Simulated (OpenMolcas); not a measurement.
# C2H3N (SMILES [C-]#[N+]C) at CCSD(T)/ANO-RCC-VDZP (DKH4, Cholesky decomposition, electric field -0.01 a.u., field axis z)

What is the energy change on altering one bond length of C2H3N at CCSD(T)/ANO-RCC-VDZP (DKH4, Cholesky decomposition, electric field -0.01 a.u., field axis z)? 

Program for the calculation: OpenMolcas 26.06.

5 further runs of the same task are left out: 5 set aside as unsound or not needed.

## 1. The system as given

The species is C2H3N (6 atoms), meant as a singlet with charge 0. SMILES: `[C-]#[N+]C`. Geometry: relaxed at GFN2-xTB.

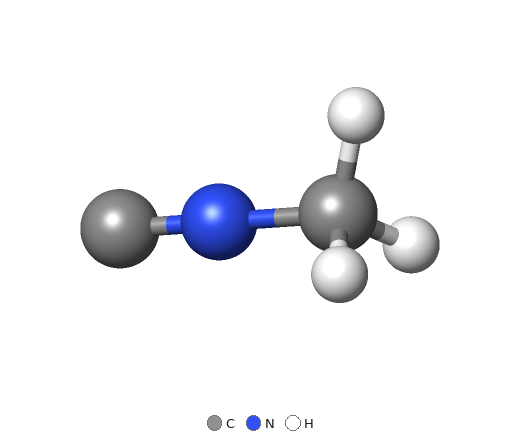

The structure, seen from a chosen angle (carbon grey, nitrogen blue, hydrogen white).

## 2. A single-point energy at CCSD(T)/ANO-RCC-VDZP (DKH4, Cholesky decomposition, electric field -0.01 a.u., field axis z)

Contents of mol.input:

```
&gateway
coord
6
angstrom
C        0.795140      -1.710370       0.877810
N        0.349100      -0.756470       0.387710
C       -0.182290       0.392490      -0.201380
H       -1.130340       0.148150      -0.683830
H        0.517240       0.775730      -0.946310
H       -0.348860       1.150470       0.566000
basis=ANO-RCC-VDZP
group=NoSym
&seward
high
relativistic=R04O02
expert
&ffpt
dipole
Z 0.01
&scf
prorbitals=1 2
&chcc
frozen=3
&cht3
frozen=3
```

Run with:

```bash
$ export MOLCAS_MEM=1860
$ pymolcas mol.input > mol.log
```

Output:

```text
--- Start Module: gateway ---
[...]
--- Stop Module: gateway /rc=_RC_ALL_IS_WELL_ ---
[...]
 ###    WARNING:  EXPERT option is ON!                                       ###
 ###############################################################################
               SEWARD will generate:
[...]
      Basis functions           57
[...]
       Convergence after  11 Iterations
[...]
::    Total SCF energy                               -132.0056490572
[...]
      Total spin, S                                     0.0000000000
[...]
      Total electronic charge=   22.000000
      Total            charge=   -0.000000
[...]
      Dipole Moment (debye):
      Origin of the operator (angstrom)=    0.2748   -0.5927    0.3040
                   X= -1.4213E+00               Y=  3.0609E+00               Z= -2.0761E+00           Total=  3.9622E+00
      Quadrupole Moment (debye*angstrom):
[...]
--- Start Module: chcc ---
[...]
--- Stop Module: chcc /rc=_RC_ALL_IS_WELL_ ---
[...]
--- Start Module: cht3 ---
[...]
--- Stop Module: cht3 /rc=_RC_ALL_IS_WELL_ ---
[...]
```

Run time: 15 s. Hardware: 1 thread of Arm Neoverse V2, shared host.

## 3. The distorted shape, same level

Contents of mol.input:

```
* C2H3N CCSD(T)

&GATEWAY
 COORD
 6
 angstrom
 C       -0.254168      -2.285237       1.995219
 N       -0.700208      -1.331337       1.505119
 C       -1.231598      -0.182377       0.916029
 H       -2.179648      -0.426717       0.433579
 H        0.517240       0.775730      -0.946310
 H       -1.398168       0.575603       1.683409
 BASIS=ANO-RCC-VDZP
 GROUP=NoSym

&SEWARD
 HIGH
 RELATIVISTIC=R04O02
 EXPERT

&FFPT
 DIPOLE
 Z 0.01

&SCF
 PRORBITALS=1 2

&CHCC
 FROZEN=3

&CHT3
 FROZEN=3
```

Run with:

```bash
$ export MOLCAS_MEM=1860
$ pymolcas mol.input > mol.log
```

Output:

```text
--- Start Module: gateway ---
[...]
--- Stop Module: gateway /rc=_RC_ALL_IS_WELL_ ---
[...]
 ###    WARNING:  EXPERT option is ON!                                       ###
 ###############################################################################
               SEWARD will generate:
[...]
      Basis functions           57
[...]
       Convergence after  13 Iterations
[...]
::    Total SCF energy                               -131.7548045664
[...]
      Total spin, S                                     0.0000000000
[...]
      Total electronic charge=   22.000000
      Total            charge=   -0.000000
[...]
      Dipole Moment (debye):
      Origin of the operator (angstrom)=   -0.7488   -1.1535    1.3940
                   X= -1.8720E+00               Y=  2.1705E+00               Z= -1.1054E+00           Total=  3.0720E+00
      Quadrupole Moment (debye*angstrom):
[...]
--- Start Module: chcc ---
[...]
--- Stop Module: chcc /rc=_RC_ALL_IS_WELL_ ---
[...]
--- Start Module: cht3 ---
[...]
--- Stop Module: cht3 /rc=_RC_ALL_IS_WELL_ ---
[...]
```

Wall time 15 s (1 thread of Arm Neoverse V2, shared host).

## 4. Results

At CCSD(T)/ANO-RCC-VDZP (DKH4, Cholesky decomposition, electric field -0.01 a.u., field axis z), 3 core orbitals frozen:

| quantity | value |
| --- | --- |
| first shape: total energy | -132.47521 Eh |
| first shape: dipole moment (mean-field density) | 3.96 D |
| first shape: HOMO–LUMO gap (Hartree–Fock orbitals) | 15.03 eV |
| first shape: correlation energy (3 core orbitals frozen) | -469.6 mEh |
| first shape: (T) correction | -17.74 mEh |
| distorted shape: total energy | -132.30997 Eh |
| distorted shape: dipole moment (mean-field density) | 3.07 D |
| distorted shape: HOMO–LUMO gap (Hartree–Fock orbitals) | 7.28 eV |
| distorted shape: correlation energy (3 core orbitals frozen) | -555.2 mEh |
| distorted shape: (T) correction | -35.21 mEh |
| energy change with the C3–H5 bond stretched from 1.091 to 2.728 Å | 4.496 eV |

One bond (distorted shape) is far stretched, which a spin-restricted single reference describes badly; perturbation theory on it can break down and give far too much correlation. With the C3–H5 bond stretched from 1.091 to 2.728 Å the energy rises by 4.50 eV (434 kJ/mol). The first shape isn't relaxed at this level, so the change isn't measured from a minimum. A restricted reference can't describe the breaking bond well at this length. Mulliken charges (first shape) of the mean-field density run from -0.28 on C1 to +0.37 on C3; they depend strongly on the basis. The triples (first shape) make up 3.8 % of the correlation energy. The triples (distorted shape) make up 6.3 % of the correlation energy.
